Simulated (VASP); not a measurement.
# CH14O8: molecular dynamics (part 6 of 6)

Continued. System: CH14O8 (disordered cell, 23 atoms in the cell). Method: Kohn-Sham DFT of a periodic cell, PBE with D3(BJ), VASP PAW PBE potentials, recommended, no spin polarisation (VASP 6.6.1); cutoff 520 eV, 1×1×1 k-mesh, fermi-dirac of 0.02 eV. It belongs to a series of runs on one base structure; here: dynamics from the last frame of the run before.

Geometry of the input (Å; fractional positions):
```
6.2403  0.0000  0.0000
0.0000  6.2403  0.0000
0.0000  0.0000  6.2403
O  0.5020  0.6844  0.7788
O  -0.0897  0.8733  0.8607
O  0.7639  0.2499  0.3943
O  0.1643  0.5041  0.5708
O  0.7893  0.5688  0.1545
O  0.8807  0.2996  0.8191
O  0.4901  0.1451  0.1102
O  0.1902  0.1508  0.2904
H  0.4837  0.6263  0.9149
H  0.3810  0.6218  0.7056
H  -0.0836  1.0348  0.8298
H  -0.2319  0.8324  0.7927
H  0.7788  0.4047  0.3392
H  0.8806  0.1791  0.3183
H  0.1030  0.6246  0.4862
H  0.1578  0.3660  0.4813
H  0.8167  0.7075  0.0861
H  0.8372  0.4620  0.0561
H  0.9666  0.3909  0.7223
H  0.7415  0.3209  0.7587
H  0.5796  0.1961  0.2475
H  0.2346  -0.0254  0.0157
C  0.2969  0.0846  0.1418
```

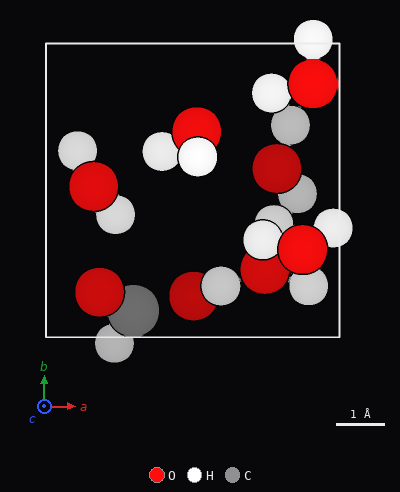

Figure 1. The geometry at step 31 of the log (spheres-only view of the cell of the calculation, along the c axis).

Trajectory as extended XYZ, continued
```
23
Lattice="6.2403 0.0000 0.0000 0.0000 6.2403 0.0000 0.0000 0.0000 6.2403" Properties=species:S:1:pos:R:3:forces:R:3 step=21 energy=-118.26294 temperature=330.4
O     3.1784    4.3344    4.8714    0.3843   1.0336  -1.6458
O     5.6797    5.3988    5.4047   -0.6388   1.6007  -0.0820
O     4.6984    1.4752    2.4209   -0.5668   0.2540   0.1006
O     1.0071    3.1846    3.5358    1.0118  -0.2339  -1.7539
O     4.9077    3.5650    0.9962    0.1160   1.1239  -0.1407
O     5.4635    1.8627    5.1074    1.5079  -0.4909   1.7116
O     3.1099    0.8871    0.6743   -0.8465  -0.5131  -0.7352
O     1.1550    0.9574    1.8256    0.4351  -0.4967  -0.8274
H     3.1874    3.9028    5.7054   -0.1543  -1.0184   1.6069
H     2.4685    3.9615    4.3041   -0.2477  -0.2001   0.2452
H     5.7457    0.1987    5.3345   -0.4722  -1.8463   0.0655
H     4.7504    5.1940    5.0690    0.8633   0.2609   0.0415
H     4.6856    2.3957    2.0090    0.7559  -0.0604   0.4520
H     5.5619    1.0590    2.1768   -0.0575   0.2108  -0.0555
H     0.7524    3.9310    2.9402   -0.2690  -0.2625   0.6273
H     1.3734    2.5166    2.8483   -0.6752   0.3484   1.0124
H     5.1607    4.4524    0.6131   -0.1458   0.3787   0.3234
H     5.3809    3.0450    0.3262    0.0606  -1.1308  -0.6207
H     6.1207    2.3230    4.5601    0.3756   0.4117  -0.6650
H     4.6277    2.0537    4.7238   -1.5725   0.2067  -0.9282
H     3.6372    1.2227    1.5153    0.4014  -0.3438   0.3024
H     1.4845    6.0554    0.0896    0.0999   0.5379   0.5317
C     1.8657    0.5415    0.8703   -0.3543   0.2218   0.4371
23
Lattice="6.2403 0.0000 0.0000 0.0000 6.2403 0.0000 0.0000 0.0000 6.2403" Properties=species:S:1:pos:R:3:forces:R:3 step=23 energy=-118.34875 temperature=360.4
O     3.1850    4.3426    4.8716   -0.4454  -0.3188  -0.6245
O     5.6784    5.3929    5.4085   -0.1750   2.1822   0.0936
O     4.6885    1.4679    2.4164    0.1713  -0.4187   0.2944
O     1.0079    3.1875    3.5292    0.8341  -0.0088  -0.7305
O     4.9063    3.5675    0.9987    0.7982   1.0810  -1.0345
O     5.4630    1.8623    5.1102    0.4082  -0.3242   1.3213
O     3.1172    0.8845    0.6694   -1.2251  -0.5384  -0.3754
O     1.1511    0.9573    1.8253    0.4750  -0.4069  -0.7173
H     3.1972    3.8785    5.7290   -0.1312  -0.1228  -0.0591
H     2.4526    3.9494    4.2953    0.5457   0.2417   0.8840
H     5.7388    0.2117    5.3510   -0.4719  -2.2804   0.0334
H     4.7615    5.1931    5.0724    0.4163   0.1542  -0.0861
H     4.7118    2.3821    2.0297    0.5747   0.4730   0.1511
H     5.5809    1.0609    2.1976   -0.5773   0.3196   0.0515
H     0.7448    3.9294    2.9531   -0.4039   0.1586   0.2642
H     1.3945    2.5502    2.8664   -0.3715  -0.2623   0.3555
H     5.1749    4.4742    0.6233   -0.2947  -0.2365   0.4698
H     5.3890    3.0484    0.2970   -0.5038  -0.5277   0.1626
H     6.1073    2.3166    4.5527    0.7058   0.4911  -0.7453
H     4.6222    2.0619    4.6988   -0.7802  -0.0546  -0.4392
H     3.6477    1.1984    1.5326    0.3752  -0.2983   0.0504
H     1.4839    6.0704    0.1115   -0.0884   0.1537   0.0601
C     1.8631    0.5442    0.8716    0.1697   0.5248   0.6272
23
Lattice="6.2403 0.0000 0.0000 0.0000 6.2403 0.0000 0.0000 0.0000 6.2403" Properties=species:S:1:pos:R:3:forces:R:3 step=25 energy=-118.29350 temperature=335.7
O     3.1913    4.3506    4.8714   -0.9427  -1.3661   0.3085
O     5.6769    5.3883    5.4123    0.3794   2.3017   0.3303
O     4.6786    1.4603    2.4120    0.7239  -0.8146   0.4832
O     1.0092    3.1902    3.5222    0.4537   0.3667   0.5053
O     4.9054    3.5707    1.0006    1.2874   0.9832  -1.6567
O     5.4626    1.8618    5.1137   -0.5769   0.1580   0.4918
O     3.1238    0.8816    0.6644   -1.5240  -0.5612  -0.0168
O     1.1476    0.9568    1.8246    0.4711  -0.2945  -0.5453
H     3.2058    3.8531    5.7521   -0.0897   0.6411  -1.3143
H     2.4419    3.9396    4.2949    0.9990   0.5331   1.1989
H     5.7275    0.2030    5.3678   -0.3759  -2.1869  -0.0096
H     4.7764    5.1936    5.0750   -0.1933  -0.0270  -0.2705
H     4.7434    2.3730    2.0518    0.3605   0.8663  -0.0826
H     5.5944    1.0657    2.2187   -0.8941   0.2770   0.0877
H     0.7333    3.9293    2.9684   -0.5274   0.5560  -0.0998
H     1.4121    2.5810    2.8878    0.1139  -1.0145  -0.5205
H     5.1862    4.4937    0.6380   -0.3920  -0.7153   0.5203
H     5.3923    3.0466    0.2694   -0.9261  -0.0439   0.7712
H     6.1006    2.3147    4.5384    0.6549   0.3397  -0.5280
H     4.6094    2.0696    4.6697    0.2709  -0.3567   0.2061
H     3.6618    1.1713    1.5503    0.3343  -0.2138  -0.2145
H     1.4825    6.0867    0.1338   -0.3087  -0.2947  -0.4744
C     1.8605    0.5474    0.8735    0.7143   0.8561   0.8348
23
Lattice="6.2403 0.0000 0.0000 0.0000 6.2403 0.0000 0.0000 0.0000 6.2403" Properties=species:S:1:pos:R:3:forces:R:3 step=27 energy=-118.21932 temperature=301.0
O     3.1969    4.3577    4.8714   -1.0992  -1.9097   0.8696
O     5.6758    5.3851    5.4162    0.7822   1.8397   0.5210
O     4.6693    1.4524    2.4081    1.0644  -0.6896   0.5794
O     1.0107    3.1932    3.5156    0.0386   0.7417   1.3884
O     4.9052    3.5743    1.0015    1.4762   0.8415  -1.8664
O     5.4620    1.8613    5.1175   -0.9899   0.7279  -0.4243
O     3.1294    0.8785    0.6594   -1.7519  -0.5918   0.2891
O     1.1444    0.9562    1.8236    0.4455  -0.1580  -0.3269
H     3.2134    3.8339    5.7629   -0.0322   1.0741  -1.8757
H     2.4406    3.9349    4.3058    1.1032   0.6604   1.1821
H     5.7128    0.1738    5.3843   -0.2072  -1.5153  -0.0429
H     4.7893    5.1939    5.0749   -0.7148  -0.2236  -0.4304
H     4.7781    2.3721    2.0729    0.0953   0.8667  -0.1705
H     5.5993    1.0731    2.2404   -0.9607   0.0959   0.0668
H     0.7170    3.9344    2.9827   -0.5343   0.6773  -0.2957
H     1.4305    2.6018    2.9040    0.5107  -1.5130  -1.2068
H     5.1937    4.5062    0.6575   -0.4210  -0.9559   0.4832
H     5.3868    3.0443    0.2493   -1.1039   0.2186   1.0641
H     6.1000    2.3160    4.5193    0.3400   0.0375  -0.0821
H     4.5991    2.0738    4.6430    1.0019  -0.5664   0.7129
H     3.6788    1.1425    1.5658    0.2868  -0.0871  -0.4496
H     1.4781    6.1000    0.1514   -0.4714  -0.6373  -0.8886
C     1.8586    0.5512    0.8760    1.1591   1.0607   0.9076
23
Lattice="6.2403 0.0000 0.0000 0.0000 6.2403 0.0000 0.0000 0.0000 6.2403" Properties=species:S:1:pos:R:3:forces:R:3 step=29 energy=-118.25327 temperature=302.8
O     3.2018    4.3635    4.8719   -0.9301  -1.9375   1.1293
O     5.6750    5.3830    5.4204    0.7791   0.5719   0.5435
O     4.6608    1.4442    2.4045    1.2246  -0.0820   0.6006
O     1.0123    3.1966    3.5099   -0.1008   0.8051   1.4149
O     4.9060    3.5785    1.0013    1.3706   0.6026  -1.6732
O     5.4608    1.8613    5.1211   -0.9061   1.1684  -1.1279
O     3.1339    0.8750    0.6546   -1.9051  -0.6245   0.5154
O     1.1415    0.9555    1.8225    0.4154  -0.0096  -0.0861
H     3.2206    3.8251    5.7559    0.0350   1.1753  -1.8209
H     2.4497    3.9365    4.3276    0.8500   0.6054   0.8482
H     5.6963    0.1311    5.4001   -0.0092  -0.1049  -0.0571
H     4.7954    5.1921    5.0707   -0.8590  -0.3594  -0.4558
H     4.8130    2.3793    2.0921   -0.2351   0.4771  -0.1465
H     5.5951    1.0812    2.2624   -0.7853  -0.1799   0.0118
H     0.6959    3.9456    2.9941   -0.3626   0.4154  -0.2648
H     1.4532    2.6082    2.9088    0.4455  -1.3340  -1.2517
H     5.1970    4.5096    0.6812   -0.3647  -0.9014   0.3644
H     5.3710    3.0440    0.2396   -1.0520   0.2804   1.0565
H     6.1027    2.3176    4.4998    0.0026  -0.2548   0.3954
H     4.5983    2.0726    4.6233    1.2489  -0.6522   0.9661
H     3.6984    1.1133    1.5768    0.2296   0.0683  -0.6298
H     1.4693    6.1072    0.1604   -0.4780  -0.7019  -1.0028
C     1.8576    0.5557    0.8791    1.3992   0.9673   0.6785
23
Lattice="6.2403 0.0000 0.0000 0.0000 6.2403 0.0000 0.0000 0.0000 6.2403" Properties=species:S:1:pos:R:3:forces:R:3 step=31 energy=-118.31836 temperature=314.3
O     3.2062    4.3682    4.8731   -0.4100  -1.4119   1.0892
O     5.6748    5.3812    5.4248    0.3658  -1.3672   0.3570
O     4.6532    1.4361    2.4013    1.2154   0.7216   0.6167
O     1.0137    3.2004    3.5051    0.0966   0.5148   0.7501
O     4.9075    3.5829    1.0001    0.9978   0.2191  -1.1094
O     5.4591    1.8620    5.1239   -0.4858   1.3595  -1.4425
O     3.1371    0.8712    0.6502   -1.9839  -0.6522   0.6555
O     1.1390    0.9549    1.8213    0.3936   0.1398   0.1521
H     3.2280    3.8275    5.7319    0.1205   0.9265  -1.1770
H     2.4665    3.9438    4.3570    0.2170   0.3485   0.2131
H     5.6800    0.0884    5.4152    0.1398   1.8751  -0.0469
H     4.7935    5.1869    5.0624   -0.5488  -0.3823  -0.3059
H     4.8451    2.3908    2.1096   -0.5876  -0.0655  -0.1067
H     5.5836    1.0875    2.2841   -0.4075  -0.4937  -0.0544
H     0.6718    3.9605    3.0029   -0.0616  -0.0793  -0.1028
H     1.4795    2.6022    2.9019   -0.0908  -0.5803  -0.7281
H     5.1969    4.5045    0.7080   -0.2068  -0.5195   0.1614
H     5.3455    3.0462    0.2399   -0.8097   0.1737   0.7840
H     6.1054    2.3169    4.4842   -0.1976  -0.4333   0.7491
H     4.6092    2.0653    4.6130    1.0108  -0.6254   0.9354
H     3.7198    1.0853    1.5816    0.1561   0.2287  -0.7429
H     1.4563    6.1078    0.1598   -0.3052  -0.4584  -0.7853
C     1.8577    0.5610    0.8827    1.3954   0.5597   0.1448
23
Lattice="6.2403 0.0000 0.0000 0.0000 6.2403 0.0000 0.0000 0.0000 6.2403" Properties=species:S:1:pos:R:3:forces:R:3 step=33 energy=-118.27964 temperature=289.2
O     3.2101    4.3719    4.8749    0.3499  -0.3472   0.6274
O     5.6747    5.3787    5.4293   -0.1762  -2.7601   0.0495
O     4.6464    1.4285    2.3986    1.0725   1.4331   0.6582
O     1.0152    3.2044    3.5008    0.3975   0.1257   0.0003
O     4.9096    3.5874    0.9982    0.4035  -0.2720  -0.2341
O     5.4571    1.8635    5.1258    0.2039   1.2821  -1.2882
O     3.1392    0.8671    0.6463   -1.9867  -0.6646   0.7160
O     1.1366    0.9543    1.8202    0.3882   0.2756   0.3616
H     3.2365    3.8385    5.6974    0.2402   0.2825   0.0702
H     2.4850    3.9541    4.3878   -0.6983  -0.0615  -0.6052
H     5.6652    0.0641    5.4295    0.1749   3.2104  -0.0195
H     4.7865    5.1782    5.0514    0.0007  -0.2947  -0.0534
H     4.8711    2.4015    2.1258   -0.8843  -0.5300  -0.1089
H     5.5684    1.0889    2.3049    0.0679  -0.7792  -0.1101
H     0.6475    3.9744    3.0105    0.2461  -0.5458   0.0481
H     1.5044    2.5907    2.8882   -0.7345   0.2422  -0.1031
H     5.1949    4.4947    0.7358    0.0431   0.1444  -0.1119
H     5.3128    3.0500    0.2476   -0.4274  -0.0792   0.2783
H     6.1063    2.3121    4.4760   -0.2157  -0.4714   0.9130
H     4.6292    2.0521    4.6116    0.3129  -0.4999   0.6063
H     3.7423    1.0600    1.5792    0.0634   0.3734  -0.7833
H     1.4406    6.1041    0.1519   -0.0268  -0.0454  -0.3781
C     1.8590    0.5666    0.8864    1.1989  -0.0152  -0.5274
23
Lattice="6.2403 0.0000 0.0000 0.0000 6.2403 0.0000 0.0000 0.0000 6.2403" Properties=species:S:1:pos:R:3:forces:R:3 step=35 energy=-118.16405 temperature=239.8
O     3.2143    4.3753    4.8770    0.9367   0.8932  -0.3107
O     5.6746    5.3747    5.4338   -0.6002  -2.2210  -0.2124
O     4.6404    1.4220    2.3963    0.9316   1.8583   0.7102
O     1.0169    3.2084    3.4966    0.6222  -0.1981  -0.4453
O     4.9119    3.5916    0.9963   -0.2651  -0.6897   0.7804
O     5.4553    1.8657    5.1269    1.0451   0.9905  -0.7006
O     3.1400    0.8626    0.6429   -1.9174  -0.6576   0.7052
O     1.1346    0.9539    1.8193    0.4055   0.3852   0.5187
H     3.2471    3.8518    5.6646    0.3844  -0.6220   1.6303
H     2.4964    3.9637    4.4123   -1.4717  -0.4025  -1.2593
H     5.6523    0.0696    5.4434    0.1432   2.5649  -0.0230
H     4.7796    5.1669    5.0401    0.4991  -0.1447   0.1883
H     4.8882    2.4071    2.1405   -1.0643  -0.8138  -0.1538
H     5.5541    1.0829    2.3243    0.4488  -0.9529  -0.1390
H     0.6260    3.9829    3.0184    0.4534  -0.8038   0.0993
H     1.5219    2.5816    2.8737   -1.1921   0.7991   0.3197
H     5.1933    4.4865    0.7619    0.3151   0.8471  -0.3961
H     5.2767    3.0529    0.2577    0.0050  -0.4148  -0.3676
H     6.1053    2.3030    4.4766   -0.0700  -0.3802   0.8747
H     4.6517    2.0345    4.6159   -0.7057  -0.3164   0.0338
H     3.7650    1.0386    1.5695   -0.0464   0.4883  -0.7520
H     1.4250    6.1000    0.1405    0.2533   0.3561   0.0319
C     1.8611    0.5720    0.8895    0.9040  -0.5659  -1.1286
23
Lattice="6.2403 0.0000 0.0000 0.0000 6.2403 0.0000 0.0000 0.0000 6.2403" Properties=species:S:1:pos:R:3:forces:R:3 step=37 energy=-118.08954 temperature=210.6
O     3.2189    4.3792    4.8788    0.8559   1.4433  -1.1850
O     5.6741    5.3694    5.4381   -0.8116  -0.3897  -0.3125
O     4.6350    1.4166    2.3944    0.9574   1.9014   0.7546
O     1.0190    3.2123    3.4922    0.7500  -0.4430  -0.5056
O     4.9140    3.5954    0.9948   -0.7450  -0.7915   1.5913
O     5.4541    1.8684    5.1276    1.6314   0.6073   0.0721
O     3.1396    0.8578    0.6400   -1.7739  -0.6253   0.6311
O     1.1329    0.9537    1.8188    0.4503   0.4523   0.6059
H     3.2612    3.8591    5.6474    0.4752  -1.1996   2.5503
H     2.4941    3.9696    4.4248   -1.5230  -0.3862  -1.3339
H     5.6410    0.0988    5.4568    0.1263   0.6473  -0.0917
H     4.7775    5.1544    5.0306    0.7682   0.0002   0.3408
H     4.8949    2.4049    2.1536   -1.0997  -0.8922  -0.2227
H     5.5442    1.0680    2.3421    0.5351  -0.9364  -0.1410
H     0.6091    3.9838    3.0271    0.5032  -0.7908   0.0257
H     1.5279    2.5801    2.8623   -1.3733   1.0198   0.4772
H     5.1947    4.4864    0.7840    0.4768   1.1612  -0.6052
H     5.2411    3.0519    0.2642    0.3470  -0.6607  -0.9122
H     6.1036    2.2904    4.4854    0.1972  -0.1802   0.6410
H     4.6671    2.0141    4.6205   -1.5989  -0.1703  -0.5269
H     3.7869    1.0223    1.5527   -0.1662   0.5686  -0.6541
H     1.4120    6.0993    0.1295    0.4654   0.6356   0.3278
C     1.8640    0.5770    0.8918    0.5699  -0.9724  -1.5256
23
Lattice="6.2403 0.0000 0.0000 0.0000 6.2403 0.0000 0.0000 0.0000 6.2403" Properties=species:S:1:pos:R:3:forces:R:3 step=39 energy=-118.15340 temperature=234.9
O     3.2239    4.3840    4.8800    0.1614   0.7371  -1.1666
O     5.6731    5.3640    5.4423   -0.7673   1.2960  -0.2496
O     4.6302    1.4124    2.3931    1.1831   1.5196   0.7941
O     1.0215    3.2158    3.4875    0.7862  -0.6011  -0.1918
O     4.9156    3.5987    0.9943   -0.8326  -0.5492   1.8454
O     5.4539    1.8716    5.1283    1.3906   0.2730   0.6000
O     3.1382    0.8527    0.6374   -1.5576  -0.5692   0.4994
O     1.1314    0.9538    1.8186    0.5236   0.4739   0.6202
H     3.2798    3.8554    5.6539    0.4075  -0.8716   1.9921
H     2.4775    3.9719    4.4247   -0.7953  -0.0252  -0.8195
H     5.6310    0.1345    5.4693    0.1329  -1.0495  -0.1929
H     4.7826    5.1419    5.0244    0.7546   0.0850   0.3719
H     4.8911    2.3942    2.1645   -0.9832  -0.7491  -0.3030
H     5.5392    1.0441    2.3586    0.2846  -0.7071  -0.1358
H     0.5969    3.9771    3.0359    0.3797  -0.5202  -0.1578
H     1.5208    2.5883    2.8553   -1.2713   0.9141   0.3740
H     5.2006    4.4970    0.8003    0.4389   0.8224  -0.7048
H     5.2087    3.0446    0.2622    0.4816  -0.5936  -1.0468
H     6.1039    2.2761    4.5004    0.5161   0.0900   0.2538
H     4.6675    1.9919    4.6202   -1.7243  -0.1484  -0.6801
H     3.8071    1.0114    1.5296   -0.2872   0.6110  -0.4986
H     1.4034    6.1046    0.1216    0.5811   0.7582   0.4682
C     1.8672    0.5812    0.8928    0.2070  -1.1947  -1.6680
```

Key numbers

| quantity | value |
| --- | --- |
| outcome | finished |
| mean temperature over the second half | 293 K |
| trajectory | 40 frames kept |
| electrons treated | 66 |
| potential energy (free energy of the electrons) (last step) | −118.1534 eV |
| dispersion energy (last step) | −0.8370 eV |
| Fermi energy of the self-consistent step (last step) | −2.670 eV |
| pressure (without the kinetic term) (last step) | 0.36 GPa |
| final volume (last step) | 243.00 Å³ |
| largest force (length of the vector) (last step) | 2.212 eV/Å |
| hardware | 1 thread of AMD EPYC (Zen 5), 450 GiB of memory available, shared host |
| wall time | 4.6 min |
| peak memory | 0.32 GiB |

Remarks

The k-point mesh may be coarse for a cell of this size, so the results may not be converged.
